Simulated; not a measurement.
Run report: Ge, single-point calculation

Ge (Im-3m, 1 atom in the cell), computed with DFT, PBE, PAW with the program's default frozen-core files, scalar-relativistic, no spin polarisation.

Its volume is 0.80 times that of the source entry. It belongs to a series of runs on one base structure; here: volume scaled by 0.803, to set the pressure. Figures and captions count atoms from 1; the log counts them from 0 in places.

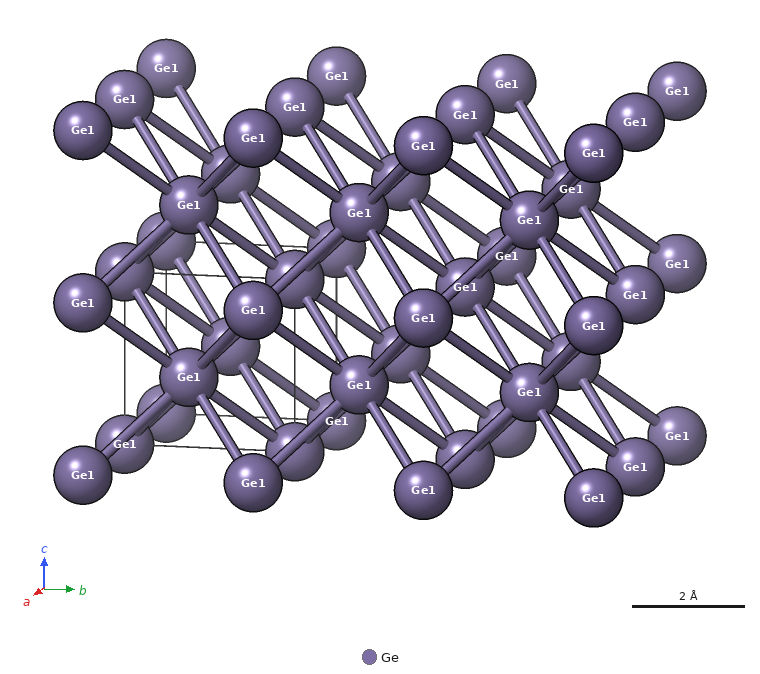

Figure 1. The input geometry (ball-and-stick view of the cell 2 times as large as that of the calculation, set on its symmetry axes, repeated 2 × 3 × 2, seen slightly off an axis; atoms are numbered from 1 in the order of the input). Near neighbours in the crystal (not all of them lie inside the picture): Ge has 8 Ge at 2.71 Å.

Results in brief:

```csv
quantity,value
outcome,converged
space group (tolerance 0.01 Å),Im-3m (229)
electrons treated,14
free energy,−4294.4170 eV
Fermi energy,14.462 eV
pressure,24.21 GPa
largest force (length of the vector),under 0.001 eV/Å
hardware,"1 thread of Arm Neoverse V2, 24 GiB of memory available, shared host"
wall time,1.9 s
peak memory,0.29 GiB
```

Remarks:

The cell is under a pressure of 24 GPa at this level, so it is not at its equilibrium volume.

Input:
```yaml
crystal:
  lattice:
    - [-1.5663039241, 1.5663039241, 1.5663039241]
    - [1.5663039241, -1.5663039241, 1.5663039241]
    - [1.5663039241, 1.5663039241, -1.5663039241]
  atoms:
    - { symbol: Ge, position: [0.0, 0.0, 0.0] }
kpoints:
  mp_grid: { grid: [17, 17, 17] }
scf:
  occupations: { method: fermi_dirac, width: 0.05 }
hamiltonian:
  xc: pbe
  pseudopotentials: { kind: paw }
output:
  forces: true
  stress: true
  eigenvalues: true
  write_density: true
  write_potential: true
  elf: true
  volumetric_format: npy
```

Launched with:
```bash
dft run input.yaml --threads 1 --pin off --max-ram 3584MiB --backend cpu --events-out ev --progress --plain --runs-dir out
```

The program's output:
```
Engine: dft, aarch64-unknown-linux-gnu
Pseudopotentials: kind: paw
Pseudopotential: Ge, paw, valence charge 14, recommended cutoff 420 eV (normal), Ge.paw
Functional definition: PBE
  parameter kappa = 0.804
  parameter beta = 0.06672455060314922
  exchange = pbe_x(kappa = kappa, mu = beta*pi^2/3)
  correlation = pbe_c(beta = beta)
Crystal: 1 atoms, lattice volume = 15.371 Å³
Basis set: ecut = 420 eV, 321 PW (Γ), exchange–correlation on 40×40×40 points (8 copies of the dense FFT grid, shifted against one another)
Bands: 11, of which v1, the nominal top of the filled ones, is band 7 counted from 1 (6 counted from 0)
Symmetry: 48 space group operations
Space group: Im-3m (ITA 229), of the structure as read, at distance tolerance 2.5e-5 Å
k-points: 165 of 4913
Non-local potential: Ge, projectors of the file, l = 0: 2, l = 1: 2, l = 2: 3, l = 3: 1
PAW form: soft (Blöchl's): semilocal exchange-correlation on the pseudo side does not see the compensation charge
PAW one-centre angular grid: Ge, 590 points (default); XC on 64 Gauss nodes
Initial density: superposition of atomic densities (neutral atoms: chi_scale 0, normalization atom), corrected by the library's trained network
Initial wavefunctions: pseudopotential atomic-orbital guess
Functional: x = pbe(κ = 0.804, μ = 0.2195149727645171), c = pbe(β = 0.06672455060314922)
SCF iter   1: F=—  HF=-4294.417000 eV  |F-HF|=—  |Δ(HF+E_count)|=         —  Δρ=9.55e-4  dr2=2.35e-5  ethr=1.77e-3  ⟨swp⟩=5.2  Hψ=9883  notcnv=0
preconditioner: auto → none  [metal: Δε(μ)=0.096 eV  Ē_g=28.485 eV  σ=0.050 eV  W_gap=0.38  n_scr=0 (ndim 8)  ℏωp=35.4 eV  f_vac=0.000  D(μ)=0.16/eV (n_scr^D=0)]
SCF iter   2: F=—  HF=-4294.416950 eV  |F-HF|=—  |Δ(HF+E_count)|=   5.02e-5  Δρ=5.20e-4  dr2=1.44e-5  ethr=1.68e-7  ⟨swp⟩=2.0  Hψ=4293  notcnv=0
SCF iter   3: F=—  HF=-4294.416963 eV  |F-HF|=—  |Δ(HF+E_count)|=   1.32e-5  Δρ=2.89e-4  dr2=2.69e-6  ethr=1.03e-7  ⟨swp⟩=2.0  Hψ=2926  notcnv=0
SCF iter   4: F=—  HF=-4294.416976 eV  |F-HF|=—  |Δ(HF+E_count)|=   1.33e-5  Δρ=6.20e-5  dr2=3.43e-7  ethr=1.92e-8  ⟨swp⟩=2.0  Hψ=2738  notcnv=0
iter 5 did not close the SCF: its close was put off for the readings that it lacked (scf_convergence_deferred on its scf_iter line)
SCF iter   5: F=-4294.416976 eV  HF=-4294.416976 eV  |F-HF|=2.76e-8  |Δ(HF+E_count)|=   3.45e-7  Δρ=1.04e-5  dr2=9.00e-9  ethr=2.45e-9  ⟨swp⟩=2.0  Hψ=2929  notcnv=0
SCF iter   6: F=-4294.416976 eV  HF=-4294.416976 eV  |F-HF|=3.37e-9  |Δ(HF+E_count)|=   1.12e-8  Δρ=3.82e-6  dr2=1.18e-9  ethr=6.43e-11  ⟨swp⟩=4.8  Hψ=8313  notcnv=0
SCF 1 converged in 6 iterations: F = -4294.416976 eV  dr2 = 1.18e-9
  greatest PAW one-centre occupation: 0.998 electrons in one spin orbital (limit 2), on the Ge atom at site 0 (counted from 0), in its partial waves of l = 2
SCF converged after 6 iterations
Free energy (F): -4294.416976 eV
Harris-Foulkes:  -4294.416976 eV  (|F-HF|=3.37e-9)
Internal energy: -4294.415443 eV  (E = F + TS)
E sigma→0 (E₀):  -4294.416209 eV
Entropy (-TS):   -0.001533 eV (-1.533 meV/atom)
Fermi energy:    14.462289 eV
--- Per-component energies (eV) ---
  E_band       = -68.944521
  E_kinetic    = 113.629300
  E_local      = -1956.922158  (includes V_loc(G=0)·N_el)
  E_nonlocal   = 416.365338
  E_hartree    = 866.073335
  E_xc         = -77.255264
  E_vxc        = -66.771766  (∫ρ·V_xc dr)
  E_paw        = -2016.918413  (= ΣΔE_a)
  E_vpaw       = -307.394400  (= ΣTr[D̂ρ^β])
  E_aug_tail   = 0.000448  (compensation charges beyond the density's cutoff)
  E_ewald      = -1639.388029
  E_smearing   = -0.001533  (= −TS)
  E_closure    = -0.000000  (closes the sum)
  Σ components = -4294.416976   (vs F -4294.416976, Δ=0.00e0)
--- Forces (eV/Å), atoms counted from 1 ---
  atom   1  Ge    -0.00000000     0.00000000     0.00000000
  max |Σ_I F_I| component: 1.85e-32 eV/Å
--- Stress (GPa, compression-positive) ---
       24.213988      -0.000000       0.000000
       -0.000000      24.213988      -0.000000
       -0.000000      -0.000000      24.213988
  P = ⅓ Tr σ = 24.2140 GPa (242.140 kbar)
--- Band table (eV; the first three rows and the last of 165) ---
  k-point 0: bands = ["-10.3897", "-10.3897", "-10.3897", "-10.2361", "-10.2361", "-0.5545", "26.0346", "26.0346", "26.0346", "30.9799", "30.9799"]
  k-point 1: bands = ["-10.3917", "-10.3875", "-10.3815", "-10.2382", "-10.2362", "-0.4473", "25.0483", "25.4948", "25.8780", "30.0545", "30.1640"]
  k-point 2: bands = ["-10.3975", "-10.3818", "-10.3580", "-10.2440", "-10.2366", "-0.1251", "22.7931", "24.3857", "25.4311", "28.7972", "28.9264"]
  k-point 164: bands = ["-10.4378", "-10.4359", "-10.1677", "-10.1677", "-10.1668", "12.4754", "13.8679", "13.8679", "14.4583", "18.7057", "19.1488"]
```

File rho_z.tsv:
```
# z_ang	rho[e/angstrom^3]
# format = dft-planar-average/11
# lattice	-1.566303924	1.566303924	1.566303924
# lattice	1.566303924	-1.566303924	1.566303924
# lattice	1.566303924	1.566303924	-1.566303924
# sites	1
# site	32	0.000000000	0.000000000	0.000000000
0.000000	2.717702e0
0.135646	2.424957e0
0.271292	1.762444e0
0.406938	1.121129e0
0.542584	6.990678e-1
0.678229	4.733172e-1
0.813875	3.578645e-1
0.949521	2.944180e-1
1.085167	2.587790e-1
1.220813	2.403560e-1
1.356459	2.343425e-1
1.492105	2.403560e-1
1.627751	2.587790e-1
1.763397	2.944180e-1
1.899043	3.578645e-1
2.034688	4.733172e-1
2.170334	6.990678e-1
2.305980	1.121129e0
2.441626	1.762444e0
2.577272	2.424957e0
```

File v_z.tsv:
```
# z_ang	v_es[eV]	v_tot[eV]
# format = dft-planar-average/11
# xc	pbe
# density_cutoff_ev	1680
# datasets	Ge=:simpson_from_first_knot:soft
# lattice	-1.566303924	1.566303924	1.566303924
# lattice	1.566303924	-1.566303924	1.566303924
# lattice	1.566303924	1.566303924	-1.566303924
# sites	1
# site	32	0.000000000	0.000000000	0.000000000
0.000000	5.758157e-1	-1.258565e1
0.135646	8.591740e-1	-1.223196e1
0.271292	1.677817e0	-1.119192e1
0.406938	2.941617e0	-9.553490e0
0.542584	4.530558e0	-7.458791e0
0.678229	6.343253e0	-5.078824e0
0.813875	8.295488e0	-2.621058e0
0.949521	1.021808e1	-3.113958e-1
1.085167	1.179408e1	1.558846e0
1.220813	1.273074e1	2.685968e0
1.356459	1.301267e1	3.030721e0
1.492105	1.273074e1	2.685968e0
1.627751	1.179408e1	1.558846e0
1.763397	1.021808e1	-3.113958e-1
1.899043	8.295488e0	-2.621058e0
2.034688	6.343253e0	-5.078824e0
2.170334	4.530558e0	-7.458791e0
2.305980	2.941617e0	-9.553490e0
2.441626	1.677817e0	-1.119192e1
2.577272	8.591740e-1	-1.223196e1
```

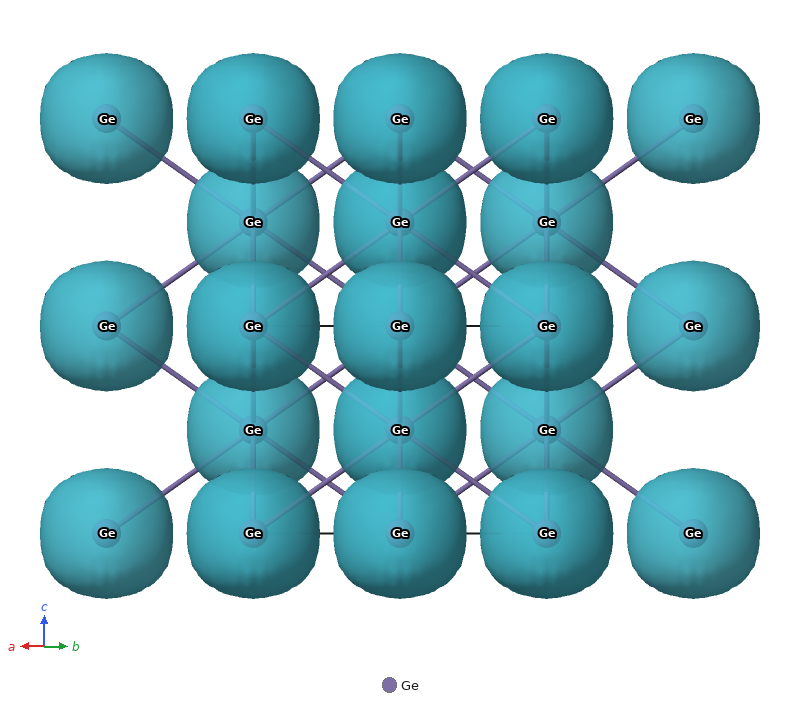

Figure 2. Isosurface of the valence charge density (pseudo) at 0.4 e/Å³ (cyan), seen along [110]. Sticks mark near contacts. The outline is the cell set on symmetry axes. At this value the density breaks into separate islands; it holds about 80 % of the electrons treated as valence (semicore included). It is pinched off along the Ge–Ge (2.71 Å) contacts. On the grid the lowest density along these lines, outside the cores, is 0.3 e/Å³ (Ge–Ge, 2.71 Å). The fields are those of the smooth PAW valence density.

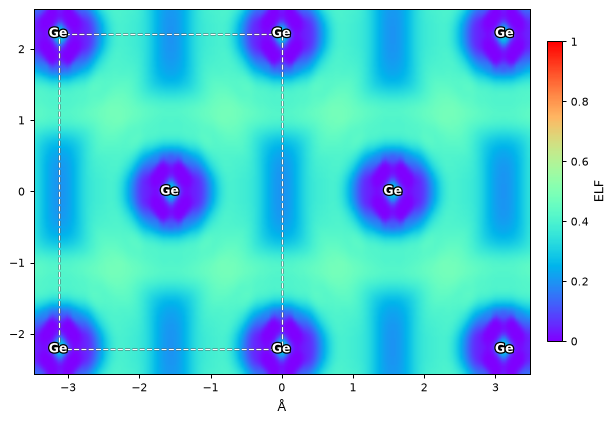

Figure 3. ELF on the (110) plane of the conventional cell. The section cuts through Ge sites. Ge–Ge (2.71 Å): the ELF is about 0.50 at the midpoint (metallic bonding.
